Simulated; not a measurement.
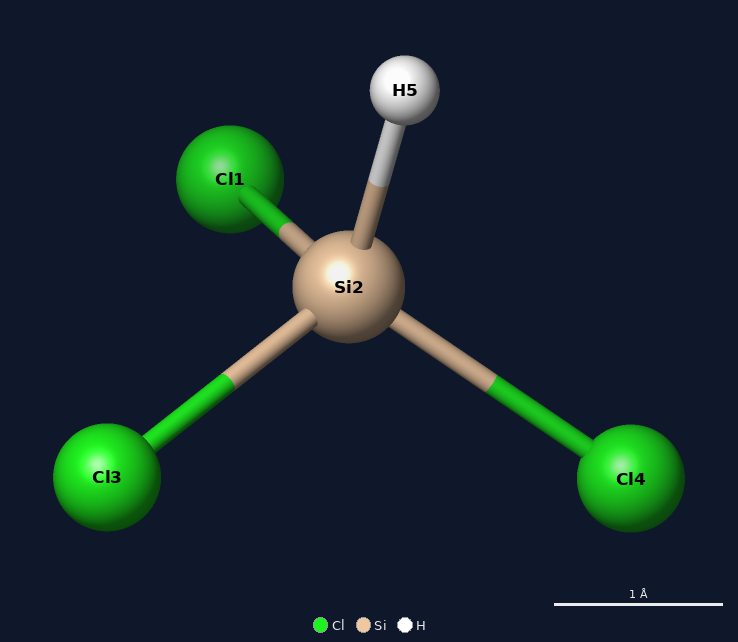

Numbered structure. Computed geometry: PBE-D4/def2-SVP optimisation. No frequency run is at hand to confirm it as a minimum.

List the bonds and their lengths.

```
   bond  length (Å)
Cl1–Si2       2.061
Si2–Cl3       2.060
Si2–Cl4       2.061
 Si2–H5       1.491
```

Run time: the calculation behind this (5 atoms in its input) took 19 s on 2 threads of Arm Neoverse V2. The host was shared, so the time is rough. The program was a development build.
